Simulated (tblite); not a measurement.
# C4H10OSi: saddle-point search

C4H10OSi, computed with GFN2-xTB saddle search (eigenvector following) and harmonic vibrations, gas phase (tblite 0.8.0).

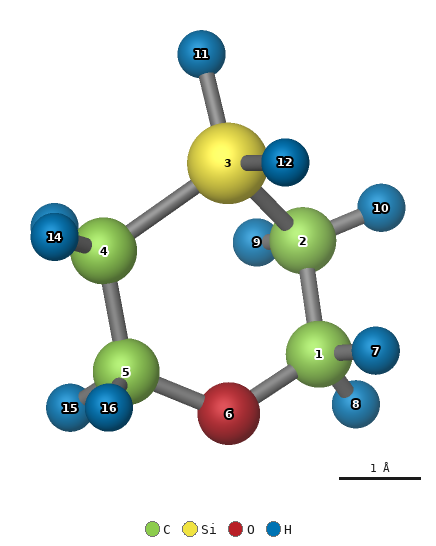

**Figure 1.** The input geometry (ball-and-stick view, seen at a tilt; atoms are numbered from 1 in the order of the input).

**Input file**
```
{"job": {"xc": "GFN2-xTB", "basis": "xTB", "kind": "saddle"}, "charge": 0, "multiplicity": 1}
C      1.541450    -0.390572     0.346980
C      1.138534     0.932396    -0.291051
Si    -0.584881     1.375647     0.357495
C     -1.485033    -0.160034    -0.298449
C     -0.695152    -1.471022    -0.153595
O      0.680862    -1.503654     0.208263
H      1.695384    -0.216527     1.425146
H      2.496862    -0.737069    -0.069207
H      1.123338     0.831277    -1.377265
H      1.904765     1.664713    -0.043389
H     -1.113042     2.595333    -0.257709
H     -0.616853     1.472764     1.820093
H     -1.675189     0.018067    -1.359239
H     -2.461029    -0.298412     0.163010
H     -0.765748    -2.037483    -1.093181
H     -1.184266    -2.075425     0.622100
```

The first line tells a small driver script what to run in tblite; the rest is the geometry in Å.

Run on 1 CPU thread, shared host.

Launch command:
```bash
OMP_NUM_THREADS=1 python <driver script> task.json out
```

**What the program printed**
```
step      E/eV     max force
  0    -528.69940   0.1958
  1    -528.69890   0.0997
  2    -528.70605   0.1394
  3    -528.71705   0.1196
  4    -528.73062   0.1807
  5    -528.74726   0.1478
  6    -528.76742   0.1182
  7    -528.78826   0.1519
  8    -528.81026   0.1470
  9    -528.83093   0.2892
 10    -528.81348   0.1862
 11    -528.82376   0.0512
 12    -528.83626   0.0687
 13    -528.84882   0.0656
 14    -528.86602   0.0764
 15    -528.88308   0.0935
 16    -528.90032   0.0599
 17    -528.92104   0.1084
 18    -528.90891   0.0437
 19    -528.92071   0.0531
 20    -528.93242   0.0534
 21    -528.94403   0.0447
 22    -528.95975   0.0672
 23    -528.97508   0.0728
 24    -528.98954   0.0887
 25    -529.00119   0.1232
 26    -529.01317   0.0643
 27    -529.02485   0.0931
 28    -529.03216   0.1196
 29    -529.03236   0.2513
 30    -529.03376   0.0917
 31    -529.03480   0.0132
 32    -529.03477   0.0082
 33    -529.03477   0.0014
lowest wavenumbers (cm-1): -96.1 163.8 282.7 304.7 409.4 474.4
```

**Trajectory as extended XYZ (Å, eV, eV/Å), 12 frames, from step=0 to step=33**
```
16
Properties=species:S:1:pos:R:3:forces:R:3 step=0 energy=-528.69940
C     1.5414   -0.3906    0.3470   -0.0210   0.0030   0.0930
C     1.1385    0.9324   -0.2911   -0.0030   0.0040  -0.0030
Si   -0.5849    1.3756    0.3575   -0.0130   0.0000  -0.0020
C    -1.4850   -0.1600   -0.2984    0.0160   0.0040  -0.0850
C    -0.6952   -1.4710   -0.1536   -0.0610  -0.0060   0.1860
O     0.6809   -1.5037    0.2083    0.0380  -0.0040  -0.1910
H     1.6954   -0.2165    1.4251   -0.0090   0.0050   0.0060
H     2.4969   -0.7371   -0.0692    0.0210   0.0060   0.0130
H     1.1233    0.8313   -1.3773    0.0070  -0.0020  -0.0060
H     1.9048    1.6647   -0.0434    0.0060   0.0010  -0.0050
H    -1.1130    2.5953   -0.2577   -0.0050   0.0000   0.0040
H    -0.6169    1.4728    1.8201    0.0230  -0.0030  -0.0050
H    -1.6752    0.0181   -1.3592   -0.0010  -0.0120  -0.0080
H    -2.4610   -0.2984    0.1630    0.0050   0.0110   0.0100
H    -0.7657   -2.0375   -1.0932   -0.0030   0.0210  -0.0140
H    -1.1843   -2.0754    0.6221    0.0020  -0.0280   0.0050
16
Properties=species:S:1:pos:R:3:forces:R:3 step=3 energy=-528.71705
C     1.5182   -0.3869    0.4046    0.0120  -0.0290   0.0110
C     1.1538    0.9063   -0.3151    0.0090  -0.0090   0.0080
Si   -0.5652    1.3945    0.3099   -0.0190  -0.0110  -0.0080
C    -1.5101   -0.1684   -0.2153   -0.0480  -0.0310  -0.0300
C    -0.6732   -1.4651   -0.2262   -0.0650   0.0010  -0.0300
O     0.6842   -1.5096    0.1957    0.0710   0.0480   0.0320
H     1.5672   -0.1802    1.4892   -0.0200  -0.0210  -0.0610
H     2.5143   -0.7330    0.0909   -0.0610   0.0120   0.0340
H     1.1558    0.7434   -1.3937    0.0050  -0.0050   0.0100
H     1.9249    1.6424   -0.0951    0.0020   0.0010   0.0000
H    -1.1036    2.5862   -0.3498    0.0070  -0.0100  -0.0060
H    -0.5492    1.5705    1.7676   -0.0010   0.0080  -0.0250
H    -1.8754    0.0008   -1.2335    0.0020  -0.0290   0.1160
H    -2.3988   -0.3194    0.4010    0.1080   0.0030  -0.0310
H    -0.6806   -1.8740   -1.2497   -0.0060   0.0420   0.0380
H    -1.1622   -2.2076    0.4196    0.0030   0.0290  -0.0570
16
Properties=species:S:1:pos:R:3:forces:R:3 step=6 energy=-528.76742
C     1.4855   -0.3959    0.4327    0.0000  -0.0240   0.0110
C     1.1851    0.9019   -0.3124    0.0050  -0.0040   0.0080
Si   -0.5493    1.4148    0.2431   -0.0090  -0.0030  -0.0140
C    -1.5094   -0.1856   -0.1290   -0.0710  -0.0100   0.0020
C    -0.6575   -1.4592   -0.2985   -0.0100   0.0010  -0.0200
O     0.7234   -1.5170    0.0508    0.0170   0.0440  -0.0080
H     1.3848   -0.2176    1.5184   -0.0290  -0.0200  -0.0350
H     2.5172   -0.7200    0.2457   -0.0270   0.0040   0.0290
H     1.2362    0.7238   -1.3870    0.0160   0.0000   0.0100
H     1.9528    1.6325   -0.0648    0.0020  -0.0030   0.0090
H    -1.0906    2.5589   -0.4926    0.0050  -0.0100  -0.0260
H    -0.5389    1.6914    1.6863   -0.0010   0.0220  -0.0200
H    -2.0628   -0.0432   -1.0617    0.0130  -0.0240   0.1150
H    -2.2644   -0.3552    0.6419    0.0910   0.0050  -0.0290
H    -0.6945   -1.7600   -1.3553   -0.0080   0.0220  -0.0030
H    -1.1176   -2.2696    0.2823    0.0080  -0.0020  -0.0260
16
Properties=species:S:1:pos:R:3:forces:R:3 step=9 energy=-528.83093
C     1.4492   -0.4149    0.4346   -0.0010  -0.1220   0.0040
C     1.2220    0.9160   -0.2844    0.0020  -0.0120   0.0240
Si   -0.5395    1.4335    0.1740   -0.0080   0.0100  -0.0160
C    -1.4920   -0.2048   -0.0460   -0.0600   0.0160  -0.0040
C    -0.6520   -1.4565   -0.3592    0.0980  -0.0400  -0.0430
O     0.7626   -1.5004   -0.1459   -0.0970   0.2610   0.0780
H     1.2028   -0.3064    1.5090   -0.0140  -0.0570  -0.1570
H     2.5002   -0.7207    0.3626   -0.0570  -0.0030   0.0230
H     1.3445    0.7612   -1.3575    0.0190   0.0090   0.0470
H     1.9775    1.6343    0.0312   -0.0240  -0.0280   0.0120
H    -1.0803    2.5055   -0.6657    0.0130  -0.0280  -0.0190
H    -0.5618    1.8313    1.5906   -0.0100   0.0190  -0.0390
H    -2.2014   -0.0907   -0.8700    0.0190  -0.0190   0.1140
H    -2.0991   -0.3907    0.8434    0.0940   0.0110  -0.0360
H    -0.7691   -1.6944   -1.4248    0.0000   0.0020   0.0140
H    -1.0636   -2.3022    0.2082    0.0260  -0.0200  -0.0030
16
Properties=species:S:1:pos:R:3:forces:R:3 step=12 energy=-528.83626
C     1.4465   -0.4151    0.4359   -0.0070  -0.0100  -0.0030
C     1.2225    0.9156   -0.2829    0.0080   0.0050   0.0070
Si   -0.5395    1.4345    0.1692   -0.0060   0.0040  -0.0130
C    -1.4914   -0.2047   -0.0449   -0.0240  -0.0060   0.0150
C    -0.6501   -1.4548   -0.3638   -0.0090   0.0050  -0.0130
O     0.7584   -1.4918   -0.1451    0.0060   0.0190  -0.0230
H     1.1949   -0.3085    1.5048   -0.0220  -0.0200  -0.0140
H     2.4951   -0.7246    0.3686   -0.0070  -0.0040   0.0110
H     1.3465    0.7575   -1.3547    0.0230   0.0140   0.0180
H     1.9775    1.6335    0.0313   -0.0030  -0.0050   0.0250
H    -1.0780    2.5063   -0.6705    0.0080  -0.0200  -0.0320
H    -0.5633    1.8323    1.5853   -0.0120   0.0260  -0.0290
H    -2.2126   -0.0951   -0.8569   -0.0010  -0.0150   0.0670
H    -2.0832   -0.3903    0.8529    0.0540  -0.0010   0.0030
H    -0.7639   -1.6901   -1.4298   -0.0160   0.0130  -0.0060
H    -1.0594   -2.3047    0.2006    0.0080  -0.0030  -0.0140
16
Properties=species:S:1:pos:R:3:forces:R:3 step=15 energy=-528.88308
C     1.4275   -0.4352    0.4184   -0.0080  -0.0240  -0.0140
C     1.2484    0.9339   -0.2418    0.0140   0.0000   0.0080
Si   -0.5388    1.4444    0.1183   -0.0050   0.0140  -0.0120
C    -1.4776   -0.2153    0.0052   -0.0220   0.0020   0.0100
C    -0.6545   -1.4527   -0.3948    0.0240  -0.0180  -0.0160
O     0.7672   -1.4579   -0.2831   -0.0530   0.0770   0.0030
H     1.1089   -0.3946    1.4733   -0.0110  -0.0250  -0.0450
H     2.4770   -0.7459    0.3951   -0.0040  -0.0070   0.0020
H     1.4388    0.8234   -1.3107    0.0190   0.0190   0.0500
H     1.9827    1.6364    0.1500   -0.0260  -0.0290   0.0190
H    -1.0610    2.4496   -0.8114    0.0150  -0.0340  -0.0200
H    -0.6160    1.9352    1.5043   -0.0160   0.0190  -0.0440
H    -2.2878   -0.1272   -0.7204    0.0050  -0.0120   0.0630
H    -1.9605   -0.4052    0.9657    0.0510   0.0040  -0.0070
H    -0.8367   -1.6741   -1.4538   -0.0080   0.0070   0.0200
H    -1.0175   -2.3148    0.1857    0.0230   0.0070  -0.0160
16
Properties=species:S:1:pos:R:3:forces:R:3 step=18 energy=-528.90891
C     1.4183   -0.4462    0.4096   -0.0030  -0.0060  -0.0060
C     1.2584    0.9404   -0.2168    0.0050   0.0040   0.0120
Si   -0.5406    1.4478    0.0884   -0.0030   0.0020  -0.0120
C    -1.4701   -0.2204    0.0349   -0.0040  -0.0030   0.0140
C    -0.6581   -1.4473   -0.4127   -0.0040   0.0020  -0.0070
O     0.7631   -1.4372   -0.3387   -0.0020   0.0120  -0.0240
H     1.0767   -0.4358    1.4564   -0.0090  -0.0200  -0.0100
H     2.4666   -0.7617    0.3990   -0.0040  -0.0080  -0.0030
H     1.4862    0.8567   -1.2798    0.0210   0.0180   0.0180
H     1.9773    1.6325    0.2169   -0.0050  -0.0040   0.0320
H    -1.0479    2.4092   -0.8925    0.0080  -0.0220  -0.0350
H    -0.6519    1.9930    1.4504   -0.0180   0.0260  -0.0270
H    -2.3280   -0.1469   -0.6336   -0.0090  -0.0080   0.0420
H    -1.8829   -0.4121    1.0264    0.0350  -0.0010   0.0160
H    -0.8663   -1.6503   -1.4696   -0.0150   0.0080  -0.0030
H    -1.0009   -2.3218    0.1618    0.0070  -0.0010  -0.0080
16
Properties=species:S:1:pos:R:3:forces:R:3 step=21 energy=-528.94403
C     1.4091   -0.4629    0.3932   -0.0030  -0.0060  -0.0080
C     1.2707    0.9501   -0.1770    0.0060   0.0040   0.0110
Si   -0.5442    1.4509    0.0483   -0.0040   0.0040  -0.0110
C    -1.4591   -0.2262    0.0763   -0.0070  -0.0020   0.0160
C    -0.6663   -1.4394   -0.4334   -0.0040   0.0030  -0.0060
O     0.7551   -1.4093   -0.4140   -0.0060   0.0150  -0.0160
H     1.0478   -0.4973    1.4320   -0.0060  -0.0190  -0.0120
H     2.4554   -0.7851    0.3870   -0.0030  -0.0070  -0.0060
H     1.5526    0.9126   -1.2298    0.0180   0.0180   0.0250
H     1.9644    1.6248    0.3214   -0.0100  -0.0080   0.0290
H    -1.0272    2.3423   -1.0087    0.0090  -0.0270  -0.0300
H    -0.7106    2.0768    1.3696   -0.0180   0.0230  -0.0320
H    -2.3727   -0.1700   -0.5156    0.0000  -0.0080   0.0440
H    -1.7801   -0.4192    1.1016    0.0350   0.0010   0.0070
H    -0.9132   -1.6194   -1.4857   -0.0140   0.0100  -0.0010
H    -0.9817   -2.3288    0.1350    0.0060   0.0000  -0.0090
16
Properties=species:S:1:pos:R:3:forces:R:3 step=24 energy=-528.98954
C     1.3984   -0.4842    0.3747   -0.0010   0.0010  -0.0020
C     1.2801    0.9581   -0.1222    0.0060   0.0140   0.0030
Si   -0.5513    1.4508   -0.0065   -0.0180   0.0140  -0.0040
C    -1.4403   -0.2334    0.1401   -0.0440  -0.0120   0.0260
C    -0.6802   -1.4217   -0.4629   -0.0350   0.0100   0.0010
O     0.7392   -1.3792   -0.4866    0.0110   0.0030  -0.0260
H     1.0270   -0.5700    1.4057   -0.0030  -0.0140  -0.0020
H     2.4422   -0.8143    0.3608   -0.0030  -0.0050  -0.0060
H     1.6337    0.9829   -1.1539    0.0110   0.0160   0.0340
H     1.9336    1.6062    0.4599   -0.0190  -0.0150   0.0190
H    -0.9990    2.2277   -1.1673    0.0180  -0.0450   0.0000
H    -0.7930    2.1931    1.2416   -0.0110   0.0060  -0.0540
H    -2.4210   -0.2011   -0.3385    0.0560  -0.0100   0.0680
H    -1.6285   -0.4296    1.1996    0.0430   0.0090  -0.0600
H    -0.9652   -1.5447   -1.5143   -0.0110   0.0160   0.0190
H    -0.9757   -2.3407    0.0698   -0.0010   0.0120  -0.0140
16
Properties=species:S:1:pos:R:3:forces:R:3 step=27 energy=-529.02485
C     1.3858   -0.4980    0.3961    0.0000   0.0020  -0.0020
C     1.2695    0.9453   -0.1004    0.0020   0.0110  -0.0020
Si   -0.5673    1.4407   -0.0516   -0.0280   0.0230  -0.0030
C    -1.4087   -0.2478    0.2260   -0.0490  -0.0300   0.0340
C    -0.6929   -1.3796   -0.5116   -0.0310  -0.0170  -0.0160
O     0.7288   -1.4190   -0.4385   -0.0390  -0.0130  -0.0100
H     1.0253   -0.5720    1.4324    0.0020  -0.0040   0.0000
H     2.4296   -0.8274    0.3780   -0.0010  -0.0020  -0.0020
H     1.6658    0.9881   -1.1156    0.0020   0.0050   0.0190
H     1.8968    1.5870    0.5172   -0.0120  -0.0080   0.0040
H    -1.0011    2.0734   -1.3036    0.0170  -0.0420   0.0330
H    -0.8544    2.3037    1.1046    0.0020  -0.0140  -0.0540
H    -2.4470   -0.2477   -0.1125    0.0790  -0.0050   0.0490
H    -1.4340   -0.4697    1.2974    0.0160   0.0120  -0.0890
H    -0.9390   -1.3260   -1.5827    0.0190   0.0130   0.0820
H    -1.0571   -2.3508   -0.1354    0.0200   0.0700  -0.0430
16
Properties=species:S:1:pos:R:3:forces:R:3 step=30 energy=-529.03376
C     1.3834   -0.5099    0.3907    0.0010   0.0120   0.0010
C     1.2672    0.9444   -0.0753    0.0170   0.0210  -0.0070
Si   -0.5744    1.4323   -0.0750   -0.0060   0.0290   0.0040
C    -1.3971   -0.2513    0.2644   -0.0170   0.0150   0.0170
C    -0.7030   -1.3575   -0.5247   -0.0200   0.0410   0.0330
O     0.7148   -1.4199   -0.4477    0.0840   0.0000   0.0040
H     1.0357   -0.5998    1.4303   -0.0010  -0.0020  -0.0040
H     2.4262   -0.8412    0.3558   -0.0050   0.0010  -0.0030
H     1.6971    1.0197   -1.0755   -0.0120   0.0010   0.0380
H     1.8690    1.5732    0.5814   -0.0210  -0.0210  -0.0200
H    -0.9943    1.9751   -1.3727    0.0130  -0.0220   0.0280
H    -0.8923    2.3616    1.0175    0.0060  -0.0160  -0.0320
H    -2.4508   -0.2618   -0.0143    0.0250  -0.0030   0.0110
H    -1.3566   -0.4815    1.3312    0.0030   0.0060  -0.0250
H    -0.9478   -1.2468   -1.5873   -0.0270   0.0180  -0.0660
H    -1.0771   -2.3366   -0.1989   -0.0410  -0.0790   0.0220
16
Properties=species:S:1:pos:R:3:forces:R:3 step=33 energy=-529.03477
C     1.3827   -0.5112    0.3961    0.0000   0.0000   0.0000
C     1.2636    0.9411   -0.0748    0.0000   0.0000   0.0000
Si   -0.5776    1.4291   -0.0770    0.0000   0.0000   0.0000
C    -1.3931   -0.2540    0.2784    0.0000   0.0000   0.0000
C    -0.7045   -1.3484   -0.5312    0.0000  -0.0010   0.0000
O     0.7128   -1.4325   -0.4291   -0.0010   0.0000   0.0000
H     1.0410   -0.5945    1.4384    0.0000   0.0000   0.0000
H     2.4256   -0.8413    0.3582    0.0000   0.0000   0.0000
H     1.6950    1.0168   -1.0730    0.0000   0.0000   0.0000
H     1.8631    1.5701    0.5820    0.0000   0.0000   0.0000
H    -0.9971    1.9422   -1.3851    0.0000   0.0000   0.0000
H    -0.8977    2.3778    0.9946    0.0000   0.0000   0.0000
H    -2.4502   -0.2682    0.0168    0.0000   0.0000   0.0000
H    -1.3330   -0.4911    1.3417    0.0000   0.0000   0.0000
H    -0.9350   -1.2016   -1.5956    0.0000   0.0000   0.0010
H    -1.0957   -2.3343   -0.2402    0.0010   0.0010   0.0000
```

**Key numbers**

```csv
quantity,value
outcome,converged
total energy,−529.0348 eV
point group,C1
wall time,5.6 s
peak memory,0.2 GiB
```

Hardware: one thread of AMD EPYC 7B13. The machine was shared with other jobs.
